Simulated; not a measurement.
# ScBSbP3: a trial structure relaxed

Aim: relax a trial structure of ScBSbP3 and see where it ends.

Computed with an electronic-structure code (DFT PBE, scalar-relativistic, plane waves, PAW, unless a step's input says otherwise).

## (1) The system as given

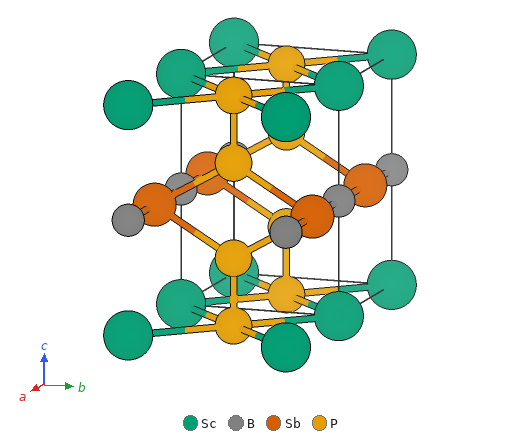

The starting structure, seen slightly off an axis (scandium teal, boron grey, antimony orange, phosphorus amber). 2×1×1 cells are drawn. Atoms on the faces are drawn again on the opposite ones.

Structure file:

```
Sc B Sb P
1.0
     4.14457    0.00000    0.00000
     0.00000    4.42705    0.00000
     0.00000    0.00000    6.22512
Sc B Sb P
1 1 1 3
Direct
  0.00000 0.00000 0.00000
  0.00000 0.00000 0.50000
  0.50000 0.00000 0.50000
  0.50000 0.50000 0.70682
  0.50000 0.50000 0.29318
  0.50000 0.50000 0.00000
```

The cell is invented: random cell by space group and Wyckoff sites (Pmmm, No. 47). The dimensions are guesses.

## (2) Probe: one point on a coarse mesh

The input, input.yaml:

```yaml
crystal:
  lattice:
    - [4.14456692, 0.0, 0.0]
    - [0.0, 4.4270495, 0.0]
    - [0.0, 0.0, 6.22512448]
  atoms:
    - { symbol: Sc, position: [0.0, 0.0, 0.0] }
    - { symbol: B, position: [0.0, 0.0, 0.5] }
    - { symbol: Sb, position: [0.5, 0.0, 0.5] }
    - { symbol: P, position: [0.5, 0.5, 0.70682279] }
    - { symbol: P, position: [0.5, 0.5, 0.29317721] }
    - { symbol: P, position: [0.5, 0.5, 0.0] }
basis:
  ecutwfc: 420
kpoints:
  mp_grid: { grid: [4, 4, 4] }
hamiltonian:
  xc: pbe
scf:
  occupations: { method: gaussian, width: 0.1 }
  lower_state_search: "off"
output:
  forces: true
  stress: true
  eigenvalues: true
```

Launch:

```
$ dft run input.yaml --threads 1 --pin off --max-ram 2560MiB --backend cpu --events-out ev --progress --plain --runs-dir out
```

The log of the run (excerpt; [...] marks lines left out):

```text
[...]
SCF converged after 8 iterations
Free energy (F): -11035.446139 eV
[...]
E sigma→0 (E₀):  -11035.431287 eV
Entropy (-TS):   -0.029705 eV (-4.951 meV/atom)
Fermi energy:    9.534073 eV
[...]
--- Forces (eV/Å), atoms counted from 1 ---
  atom   1  Sc     0.00000000     0.00000000     0.00000000
  atom   2  B     -0.00000000     0.00000000     0.00000000
  atom   3  Sb    -0.00000000     0.00000000     0.00000000
  atom   4  P      0.00000000     0.00000000    -6.32936870
  atom   5  P      0.00000000     0.00000000     6.32936870
  atom   6  P      0.00000000     0.00000000     0.00000000
[...]
--- Stress (GPa, compression-positive) ---
        6.481952       0.000000       0.000000
        0.000000      12.310957       0.000000
        0.000000       0.000000      45.454668
  P = ⅓ Tr σ = 21.4159 GPa (214.159 kbar)
--- Band table (eV; the first three rows and the last of 27) ---
  k-point 0: bands = ["-41.4028", "-20.3573", "-20.3308", "-20.2923", "-20.2263", "-20.1867", "-20.0198", "-19.9930", "-19.9702", "-6.3605", "-3.2521", "-2.9511", "2.3642", "2.7228", "3.6472", "4.8928", "5.7106", "6.4271", "6.7042", "7.5802", "7.7668", "8.7396", "8.7885", "9.1430", [...]
[...]
```

Wall time 12 s (1 thread of Intel Xeon at 2.50GHz (Skylake/Cascade Lake), shared host); peak memory 0.44 GiB.

From the probe: pressure 21.4 GPa, largest force 6.33 eV/Å, gap on this mesh none (metal). A cheap, loose relaxation comes first.

## (3) A loose first relaxation

input.yaml, as its differences from that of step 2:

```diff
@@ -25 +25,6 @@
   eigenvalues: true
+relax:
+  adjacent_minimum: "off"
+  f_tol: 0.04
+  max_steps: 70
+  cell: { stress_tol: 0.4 }
```

Launch:

```
$ dft run input.yaml --threads 1 --pin off --max-ram 2560MiB --backend cpu --events-out ev --progress --plain --runs-dir out
```

The log of the run:

```text
Warning: RAYON_NUM_THREADS=1 ignored (pool sized by the plan → 1); use --threads N
Engine: dft, x86_64-unknown-linux-gnu
Pseudopotentials: kind: paw
Pseudopotential: Sc, paw, valence charge 11, recommended cutoff 420 eV (normal), Sc.paw
Pseudopotential: B, paw, valence charge 3, recommended cutoff 420 eV (normal), B.paw
Pseudopotential: Sb, paw, valence charge 15, recommended cutoff 420 eV (normal), Sb.paw
Pseudopotential: P, paw, valence charge 5, recommended cutoff 420 eV (normal), P.paw
Functional definition: PBE
  parameter kappa = 0.804
  parameter beta = 0.06672455060314922
  exchange = pbe_x(kappa = kappa, mu = beta*pi^2/3)
  correlation = pbe_c(beta = beta)
Crystal: 6 atoms, lattice volume = 114.220 Å³
Basis set: ecut = 420 eV, 2259 PW (Γ), exchange–correlation on 60×60×90 points (8 copies of the dense FFT grid, shifted against one another)
Bands: 28, of which v1, the nominal top of the filled ones, is band 22 counted from 1 (21 counted from 0)
Symmetry: 8 space group operations
Space group: Pmmm (ITA 47), of the structure as read, at distance tolerance 4.9e-5 Å
k-points: 27 of 64
Non-local potential: Sc, projectors of the file, l = 0: 3, l = 1: 2, l = 2: 3, l = 3: 1
Non-local potential: B, projectors of the file, l = 0: 2, l = 1: 2, l = 2: 1
Non-local potential: Sb, projectors of the file, l = 0: 2, l = 1: 2, l = 2: 2, l = 3: 2
Non-local potential: P, projectors of the file, l = 0: 2, l = 1: 2, l = 2: 2
PAW form: soft (Blöchl's): semilocal exchange-correlation on the pseudo side does not see the compensation charge
PAW one-centre angular grid: Sc, 590 points (default); XC on 64 Gauss nodes
PAW one-centre angular grid: B, 110 points (default); XC on 64 Gauss nodes
PAW one-centre angular grid: Sb, 590 points (default); XC on 64 Gauss nodes
PAW one-centre angular grid: P, 110 points (default); XC on 64 Gauss nodes
Initial density: superposition of atomic densities (neutral atoms: chi_scale 0, normalization atom), corrected by the library's trained network
Initial wavefunctions: pseudopotential atomic-orbital guess
Functional: x = pbe(κ = 0.804, μ = 0.2195149727645171), c = pbe(β = 0.06672455060314922)
SCF iter   1: F=—  HF=-11035.457734 eV  |F-HF|=—  |Δ(HF+E_count)|=         —  Δρ=5.95e-3  dr2=4.63e-2  ethr=1.77e-3  ⟨swp⟩=8.3  Hψ=4116  notcnv=0
preconditioner: auto → Kerker (q_TF=auto, 2.327 Å⁻¹)  [metal: Δε(μ)=0.040 eV  Ē_g=7.305 eV  σ=0.100 eV  W_gap=0.22  n_scr=28 (ndim 8)  ℏωp=17.7 eV  f_vac=0.000  D(μ)=5.76/eV (n_scr^D=50)]
SCF iter   2: F=—  HF=-11035.448586 eV  |F-HF|=—  |Δ(HF+E_count)|=   9.15e-3  Δρ=3.30e-3  dr2=1.44e-2  ethr=1.05e-4  ⟨swp⟩=2.0  Hψ=1246  notcnv=0  defer=3
SCF iter   3: F=—  HF=-11035.446354 eV  |F-HF|=—  |Δ(HF+E_count)|=   2.23e-3  Δρ=7.13e-4  dr2=9.78e-4  ethr=3.28e-5  ⟨swp⟩=2.4  Hψ=1277  notcnv=0  defer=3
SCF iter   4: F=—  HF=-11035.446173 eV  |F-HF|=—  |Δ(HF+E_count)|=   1.81e-4  Δρ=2.69e-4  dr2=2.29e-4  ethr=2.22e-6  ⟨swp⟩=2.0  Hψ=1311  notcnv=0  defer=3
SCF iter   5: F=—  HF=-11035.446159 eV  |F-HF|=—  |Δ(HF+E_count)|=   1.39e-5  Δρ=1.03e-4  dr2=1.90e-5  ethr=5.21e-7  ⟨swp⟩=2.6  Hψ=1046  notcnv=0  defer=3
SCF iter   6: F=—  HF=-11035.446138 eV  |F-HF|=—  |Δ(HF+E_count)|=   2.11e-5  Δρ=2.85e-5  dr2=1.75e-6  ethr=4.31e-8  ⟨swp⟩=2.6  Hψ=1296  notcnv=0  defer=4
SCF iter   7: F=—  HF=-11035.446139 eV  |F-HF|=—  |Δ(HF+E_count)|=   7.14e-7  Δρ=9.04e-6  dr2=1.26e-7  ethr=3.99e-9  ⟨swp⟩=2.6  Hψ=1272  notcnv=0  defer=4
SCF iter   8: F=-11035.446139 eV  HF=-11035.446139 eV  |F-HF|=5.69e-10  |Δ(HF+E_count)|=   9.62e-8  Δρ=2.62e-6  dr2=9.93e-9  ethr=2.27e-10  ⟨swp⟩=10.6  Hψ=3432  notcnv=0
SCF 1 converged in 8 iterations: F = -11035.446139 eV  dr2 = 9.93e-9
relax step   1: F+E_penalty+E_count = -11035.44613917 eV  Δ(F+E_penalty+E_count) = +0.000e0 eV  max|allowed force component| = 6.329e0 eV/Å  Δτ_max = 0.0000 Å  P = +21.416 GPa  Ω = 114.220 Å³  (8 SCF iters, dr2 threshold 1.00e-7 eV, accepted)
Crystal: 6 atoms, lattice volume = 125.150 Å³
Basis set: ecut = 420 eV, 2425 PW (Γ), exchange–correlation on 60×60×90 points (8 copies of the dense FFT grid, shifted against one another)
Initial density: handed on by an earlier stage of this run
Initial wavefunctions: those handed on with the density
iter 1 solved again at ethr=7.56e-4 eV; its pass at ethr=3.10e-3 eV (dr2=3.33e-1 eV) is discarded
SCF iter   1: F=—  HF=-11037.362539 eV  |F-HF|=—  |Δ(HF+E_count)|=         —  Δρ=1.43e-2  dr2=3.34e-1  ethr=7.56e-4  ⟨swp⟩=1.4  Hψ=4969  notcnv=0
preconditioner: auto → Kerker (q_TF=auto, 2.292 Å⁻¹)  [metal: Δε(μ)=0.045 eV  Ē_g=6.857 eV  σ=0.100 eV  W_gap=0.25  n_scr=28 (ndim 8)  ℏωp=16.9 eV  f_vac=0.000  D(μ)=4.18/eV (n_scr^D=36)]
SCF iter   2: F=—  HF=-11037.284632 eV  |F-HF|=—  |Δ(HF+E_count)|=   7.79e-2  Δρ=7.75e-3  dr2=9.73e-2  ethr=7.56e-4  ⟨swp⟩=2.0  Hψ=943  notcnv=0
SCF iter   3: F=—  HF=-11037.256141 eV  |F-HF|=—  |Δ(HF+E_count)|=   2.85e-2  Δρ=9.31e-4  dr2=1.80e-3  ethr=2.21e-4  ⟨swp⟩=2.2  Hψ=1199  notcnv=0  defer=1
SCF iter   4: F=—  HF=-11037.255889 eV  |F-HF|=—  |Δ(HF+E_count)|=   2.52e-4  Δρ=3.12e-4  dr2=3.22e-4  ethr=4.09e-6  ⟨swp⟩=2.9  Hψ=1128  notcnv=0  defer=1
SCF iter   5: F=—  HF=-11037.255876 eV  |F-HF|=—  |Δ(HF+E_count)|=   1.25e-5  Δρ=1.11e-4  dr2=2.59e-5  ethr=7.32e-7  ⟨swp⟩=2.1  Hψ=1059  notcnv=0  defer=1
SCF iter   6: F=—  HF=-11037.255883 eV  |F-HF|=—  |Δ(HF+E_count)|=   7.16e-6  Δρ=3.58e-5  dr2=2.92e-6  ethr=5.90e-8  ⟨swp⟩=2.9  Hψ=1470  notcnv=0  defer=1
SCF iter   7: F=-11037.255885 eV  HF=-11037.255885 eV  |F-HF|=5.52e-8  |Δ(HF+E_count)|=   1.29e-6  Δρ=1.34e-5  dr2=3.75e-7  ethr=1.36e-9  ⟨swp⟩=9.6  Hψ=3893  notcnv=0
SCF 2 converged in 7 iterations: F = -11037.255885 eV  dr2 = 3.75e-7
relax step   2: F+E_penalty+E_count = -11037.25588467 eV  Δ(F+E_penalty+E_count) = -1.810e0 eV  max|allowed force component| = 2.452e0 eV/Å  Δτ_max = 0.0630 Å  P = +7.618 GPa  Ω = 125.150 Å³  energy of the carried Pulay correction = -3.285e-3 eV  (7 SCF iters, dr2 threshold 6.00e-7 eV, accepted)
Crystal: 6 atoms, lattice volume = 131.292 Å³
Basis set: ecut = 420 eV, 2559 PW (Γ), exchange–correlation on 60×60×90 points (8 copies of the dense FFT grid, shifted against one another)
iter 1 solved again at ethr=2.47e-4 eV; its pass at ethr=3.10e-3 eV (dr2=1.09e-1 eV) is discarded
SCF iter   1: F=—  HF=-11037.759844 eV  |F-HF|=—  |Δ(HF+E_count)|=         —  Δρ=7.63e-3  dr2=1.11e-1  ethr=2.47e-4  ⟨swp⟩=1.9  Hψ=4634  notcnv=0
preconditioner: auto → Kerker (q_TF=auto, 2.274 Å⁻¹)  [metal: Δε(μ)=0.031 eV  Ē_g=6.569 eV  σ=0.100 eV  W_gap=0.17  n_scr=28 (ndim 8)  ℏωp=16.5 eV  f_vac=0.000  D(μ)=4.05/eV (n_scr^D=32)]
SCF iter   2: F=—  HF=-11037.737030 eV  |F-HF|=—  |Δ(HF+E_count)|=   2.28e-2  Δρ=4.11e-3  dr2=3.18e-2  ethr=2.47e-4  ⟨swp⟩=1.6  Hψ=812  notcnv=0
SCF iter   3: F=—  HF=-11037.728345 eV  |F-HF|=—  |Δ(HF+E_count)|=   8.69e-3  Δρ=5.44e-4  dr2=5.74e-4  ethr=7.22e-5  ⟨swp⟩=2.0  Hψ=1119  notcnv=0
SCF iter   4: F=—  HF=-11037.728383 eV  |F-HF|=—  |Δ(HF+E_count)|=   3.79e-5  Δρ=2.05e-4  dr2=1.50e-4  ethr=1.31e-6  ⟨swp⟩=2.7  Hψ=1098  notcnv=0
SCF iter   5: F=—  HF=-11037.728384 eV  |F-HF|=—  |Δ(HF+E_count)|=   3.35e-7  Δρ=6.98e-5  dr2=1.08e-5  ethr=3.41e-7  ⟨swp⟩=2.1  Hψ=1037  notcnv=0
SCF iter   6: F=—  HF=-11037.728387 eV  |F-HF|=—  |Δ(HF+E_count)|=   3.90e-6  Δρ=2.06e-5  dr2=1.03e-6  ethr=2.44e-8  ⟨swp⟩=2.4  Hψ=1144  notcnv=0
SCF iter   7: F=-11037.728388 eV  HF=-11037.728388 eV  |F-HF|=1.05e-8  |Δ(HF+E_count)|=   5.45e-7  Δρ=6.64e-6  dr2=9.98e-8  ethr=1.36e-9  ⟨swp⟩=8.3  Hψ=3369  notcnv=0
SCF 3 converged in 7 iterations: F = -11037.728388 eV  dr2 = 9.98e-8
relax step   3: F+E_penalty+E_count = -11037.72838798 eV  Δ(F+E_penalty+E_count) = -4.725e-1 eV  max|allowed force component| = 1.046e0 eV/Å  Δτ_max = 0.0380 Å  P = +2.274 GPa  Ω = 131.292 Å³  energy of the carried Pulay correction = -5.003e-3 eV  (7 SCF iters, dr2 threshold 6.00e-7 eV, accepted)
[... 12 lines left out ...]
relax step   4: F+E_penalty+E_count = -11037.82820036 eV  Δ(F+E_penalty+E_count) = -9.981e-2 eV  max|allowed force component| = 3.108e-1 eV/Å  Δτ_max = 0.0541 Å  P = +1.592 GPa  Ω = 131.639 Å³  energy of the carried Pulay correction = -5.097e-3 eV  (6 SCF iters, dr2 threshold 6.00e-7 eV, accepted)
[... 12 lines left out ...]
relax step   5: F+E_penalty+E_count = -11037.85176183 eV  Δ(F+E_penalty+E_count) = -2.356e-2 eV  max|allowed force component| = 6.836e-4 eV/Å  Δτ_max = 0.0250 Å  P = +0.424 GPa  Ω = 133.686 Å³  energy of the carried Pulay correction = -5.650e-3 eV  (6 SCF iters, dr2 threshold 6.00e-7 eV, accepted)
[... 12 lines left out ...]
relax step   6: F+E_penalty+E_count = -11037.85311964 eV  Δ(F+E_penalty+E_count) = -1.358e-3 eV  max|allowed force component| = 5.235e-3 eV/Å  Δτ_max = 0.0008 Å  P = +0.034 GPa  Ω = 134.394 Å³  energy of the carried Pulay correction = -5.839e-3 eV  (6 SCF iters, dr2 threshold 6.00e-7 eV, accepted)
[... 12 lines left out ...]
relax step   7: F+E_penalty+E_count = -11037.86672313 eV  Δ(F+E_penalty+E_count) = -1.360e-2 eV  max|allowed force component| = 5.606e-3 eV/Å  Δτ_max = 0.0000 Å  P = +0.159 GPa  Ω = 134.394 Å³  stress off target by 4.30e-1 GPa  SCF on the basis re-selected at this cell (its energy is not comparable with the rows above)  (6 SCF iters)
[... 14 lines left out ...]
relax step   8: F+E_penalty+E_count = -11037.86724701 eV  Δ(F+E_penalty+E_count) = -5.239e-4 eV  max|allowed force component| = 1.621e-3 eV/Å  Δτ_max = 0.0018 Å  P = +0.001 GPa  Ω = 134.676 Å³  energy of the carried Pulay correction = -7.294e-5 eV  (6 SCF iters, dr2 threshold 4.62e-7 eV, accepted)
iter 1 solved again at ethr=3.54e-7 eV; its pass at ethr=3.10e-3 eV (dr2=1.56e-4 eV) is discarded
SCF iter   1: F=—  HF=-11037.867379 eV  |F-HF|=—  |Δ(HF+E_count)|=         —  Δρ=5.28e-6  dr2=2.95e-8  ethr=3.54e-7  ⟨swp⟩=4.2  Hψ=6210  notcnv=0
eigensolver tolerance schedule: the retry pair's looser diagonalisation over-reported the residual by 5277.17 of it (diagonalisation noise at 1.52 of the residual, at the tolerance the schedule requests for it); recorded, not acted on — ethr = c·dr2/N_el stays at c = 1.0e-1
preconditioner: auto → Kerker (q_TF=auto, 2.264 Å⁻¹)  [metal: Δε(μ)=0.025 eV  Ē_g=6.371 eV  σ=0.100 eV  W_gap=0.14  n_scr=28 (ndim 8)  ℏωp=16.3 eV  f_vac=0.000  D(μ)=2.73/eV (n_scr^D=16)]
SCF iter   2: F=—  HF=-11037.867308 eV  |F-HF|=—  |Δ(HF+E_count)|=   7.11e-5  Δρ=2.91e-6  dr2=9.89e-9  ethr=6.71e-11  ⟨swp⟩=4.0  Hψ=1920  notcnv=0
SCF iter   3: F=—  HF=-11037.867308 eV  |F-HF|=—  |Δ(HF+E_count)|=   2.26e-8  Δρ=1.75e-6  dr2=4.15e-9  ethr=2.25e-11  ⟨swp⟩=1.5  Hψ=788  notcnv=0
iter 4 did not close the SCF: its close was put off for the readings that it lacked (scf_convergence_deferred on its scf_iter line)
SCF iter   4: F=-11037.867308 eV  HF=-11037.867308 eV  |F-HF|=5.46e-11  |Δ(HF+E_count)|=   1.32e-8  Δρ=3.47e-7  dr2=2.76e-10  ethr=9.42e-12  ⟨swp⟩=2.2  Hψ=1112  notcnv=0
iter 5 did not close the SCF: its close was put off for the readings that it lacked (scf_convergence_deferred on its scf_iter line)
SCF iter   5: F=-11037.867308 eV  HF=-11037.867308 eV  |F-HF|=2.91e-11  |Δ(HF+E_count)|=  1.16e-10  Δρ=2.00e-7  dr2=8.30e-11  ethr=1.00e-12  ⟨swp⟩=2.3  Hψ=987  notcnv=0
SCF iter   6: F=-11037.867308 eV  HF=-11037.867308 eV  |F-HF|=7.28e-12  |Δ(HF+E_count)|=  1.82e-11  Δρ=7.12e-8  dr2=1.45e-11  ethr=1.00e-12  ⟨swp⟩=3.4  Hψ=2445  notcnv=0
SCF 9 converged in 6 iterations: F = -11037.867308 eV  dr2 = 1.45e-11
relax step   9: F+E_penalty+E_count = -11037.86730797 eV  Δ(F+E_penalty+E_count) = -6.096e-5 eV  max|allowed force component| = 1.635e-3 eV/Å  Δτ_max = 0.0000 Å  P = +0.001 GPa  Ω = 134.676 Å³  stress off target by 6.20e-2 GPa  SCF on the basis re-selected at this cell (its energy is not comparable with the rows above)  (6 SCF iters)
basis re-selected at this cell: Δ(F+E_penalty+E_count) = -6.096e-5 eV, ΔP = -0.000 GPa vs the last step (what re-selecting the basis moved, of the pressure what is left beyond the Pulay correction that the steps carried, after the strain that the cell walked since its last selection, with what the two solves' SCF thresholds leave and, on support functions, any second-order correction that the steps lacked; it is no measure of the basis error at this ecutwfc). This SCF's stress stands 6.20e-2 GPa from its target on what of the cell is left free (relax.cell.stress_tol is 4.00e-1 GPa) and its largest allowed force component is 1.64e-3 eV/Å (relax.f_tol is 4.00e-2 eV/Å): within both
SCF converged after 6 iterations
Free energy (F): -11037.867308 eV
Harris-Foulkes:  -11037.867308 eV  (|F-HF|=7.28e-12)
Internal energy: -11037.853649 eV  (E = F + TS)
E sigma→0 (E₀):  -11037.860479 eV
Entropy (-TS):   -0.013659 eV (-2.276 meV/atom)
Fermi energy:    7.476003 eV
--- Per-component energies (eV) ---
  E_band       = -396.880835
  E_kinetic    = 715.592587
  E_local      = -3244.256940  (includes V_loc(G=0)·N_el)
  E_nonlocal   = 564.204524
  E_hartree    = 1323.499514
  E_xc         = -453.999792
  E_vxc        = -438.881875  (∫ρ·V_xc dr)
  E_paw        = -7320.207881  (= ΣΔE_a)
  E_vpaw       = -640.538166  (= ΣTr[D̂ρ^β])
  E_aug_tail   = 0.000016  (compensation charges beyond the density's cutoff)
  E_ewald      = -2622.685678
  E_smearing   = -0.013659  (= −TS)
  E_closure    = 0.000000  (closes the sum)
  Σ components = -11037.867308   (vs F -11037.867308, Δ=0.00e0)
--- Forces (eV/Å), atoms counted from 1 ---
  atom   1  Sc    -0.00000000     0.00000000     0.00000000
  atom   2  B      0.00000000     0.00000000     0.00000000
  atom   3  Sb    -0.00000000    -0.00000000     0.00000000
  atom   4  P      0.00000000    -0.00000000     0.00163526
  atom   5  P     -0.00000000     0.00000000    -0.00163526
  atom   6  P      0.00000000    -0.00000000     0.00000000
  max |Σ_I F_I| component: 1.14e-28 eV/Å
--- Stress (GPa, compression-positive) ---
       -0.016585      -0.000000       0.000000
       -0.000000      -0.042912       0.000000
        0.000000       0.000000       0.062016
  P = ⅓ Tr σ = 0.0008 GPa (0.008 kbar)
--- Band table (eV; the first three rows and the last of 27) ---
  k-point 0: bands = ["-43.9143", "-22.5050", "-22.4754", "-22.4572", "-22.3248", "-22.2872", "-22.2587", "-22.2149", "-22.1703", "-6.7378", "-4.0423", "-3.1233", "-0.3919", "1.2760", "2.0969", "3.8599", "5.0795", "5.2612", "5.4648", "5.5449", "6.1482", "6.4345", "6.7696", "7.0485", "7.8343", "7.9292", "7.9421", "8.4221"]
  k-point 1: bands = ["-43.9143", "-22.5051", "-22.4754", "-22.4573", "-22.3248", "-22.2871", "-22.2586", "-22.2149", "-22.1703", "-6.6270", "-4.7253", "-2.2705", "-0.2535", "1.3180", "2.1092", "2.7067", "4.4607", "5.0208", "5.0594", "5.8610", "6.6128", "6.6927", "7.1253", "7.6219", "7.8361", "8.1283", "8.3386", "8.3644"]
  k-point 2: bands = ["-43.9143", "-22.5052", "-22.4755", "-22.4573", "-22.3247", "-22.2871", "-22.2586", "-22.2149", "-22.1702", "-6.4771", "-5.1751", "-1.6590", "0.1391", "1.3635", "1.5271", "2.1219", "4.1095", "4.7452", "4.9628", "5.9421", "6.4997", "7.0311", "7.8378", "7.8547", "7.8819", "7.9331", "8.2480", "8.8331"]
  k-point 26: bands = ["-43.9137", "-22.5038", "-22.4867", "-22.4596", "-22.3206", "-22.2887", "-22.2589", "-22.2188", "-22.1736", "-4.9240", "-4.8283", "-3.9302", "-0.6791", "0.9391", "0.9403", "2.2800", "3.4283", "3.4461", "5.7465", "5.8264", "6.3918", "7.9034", "8.0625", "8.0805", "8.1521", "8.1680", "8.5811", "9.3890"]
--- Relaxed structure (7 steps of the walk, 7 accepted, 2 SCFs on fresh bases) ---
  F+E_penalty+E_count = -11037.86730797 eV   max|allowed force component| = 1.635e-3 eV/Å   (the final SCF, on the basis selected at the relaxed cell)
  cell:  # Å, volume = 134.6757 Å³
    - [4.219962861048471, 0.0, 0.0]
    - [0.0, 4.641004370277054, 0.0]
    - [0.0, 0.0, 6.8765192940552575]
  atoms:
    - { symbol: Sc, position: [2.358986725503092e-35, 2.2780126534057125e-124, -9.288828850197316e-20] }
    - { symbol: B, position: [-8.695501886216433e-35, 2.2780126534057125e-124, 0.49999999999999994] }
    - { symbol: Sb, position: [0.49999999999999994, 2.2780126534057125e-124, 0.49999999999999994] }
    - { symbol: P, position: [0.49999999999999994, 0.5, 0.6783145374046737] }
    - { symbol: P, position: [0.49999999999999994, 0.5, 0.32168546259532627] }
    - { symbol: P, position: [0.49999999999999994, 0.5, -9.288828850197316e-20] }
```

It took 2.1 min on 1 thread of Intel Xeon at 2.50GHz (Skylake/Cascade Lake), shared host; peak memory 0.48 GiB.

The steps of the relaxation:

| step | energy from step 1 (eV/cell) | largest force component (eV/Å) | pressure (GPa) | volume (Å³) |
| --- | --- | --- | --- | --- |
| 1 | 0.0000 | 6.3294 | 21.42 | 114.22 |
| 2 | -1.8097 | 2.4519 | 7.62 | 125.15 |
| 3 | -2.2822 | 1.0460 | 2.27 | 131.29 |
| 4 | -2.3821 | 0.3108 | 1.59 | 131.64 |
| 5 | -2.4056 | 0.0007 | 0.42 | 133.69 |
| 6 | -2.4070 | 0.0052 | 0.03 | 134.39 |
| 7 | -2.4206 | 0.0056 | 0.16 | 134.39 |
| 8 | -2.4211 | 0.0016 | 0.00 | 134.68 |
| 9 | -2.4212 | 0.0016 | 0.00 | 134.68 |

Step 1 is the start. Steps 7, 9 each repeat the geometry before them on a plane-wave basis chosen anew, so the energy can jump there without any move.

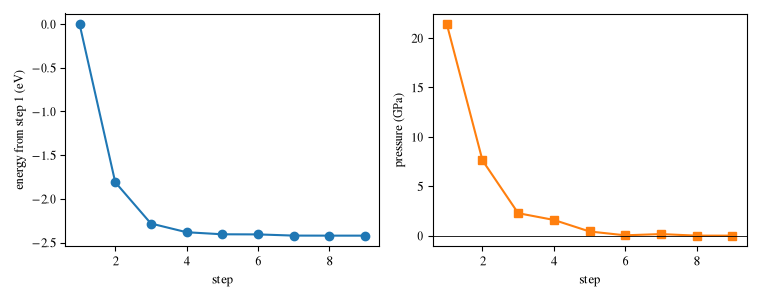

Energy and pressure along the relaxation.

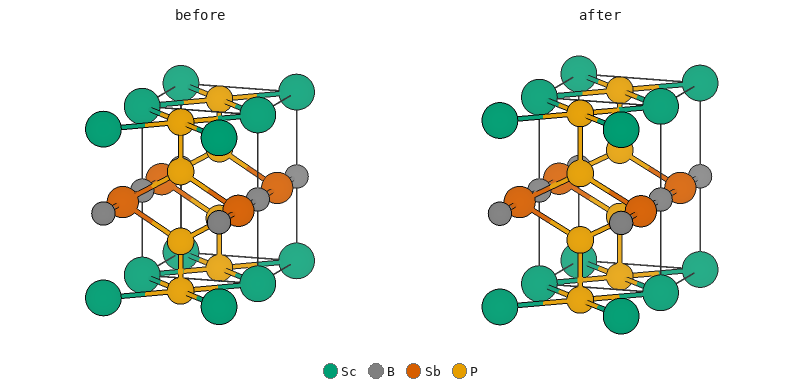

The structure before (left) and after (right) the relaxation, drawn at the same scale.

|  | before | after | change |
| --- | --- | --- | --- |
| a (Å) | 4.145 | 4.220 | +1.8 % |
| b (Å) | 4.427 | 4.641 | +4.8 % |
| c (Å) | 6.225 | 6.877 | +10.5 % |
| volume (Å³/atom) | 19.04 | 22.45 | +17.9 % |
| shortest distance (Å) | 1.825 | 2.110 | +15.6 % |
| space group (0.01 Å) | Pmmm | Pmmm | same |

The run keeps the 8 symmetry operations of the start, so it could not have lowered the symmetry.

(Continued in part 2 of 4.)
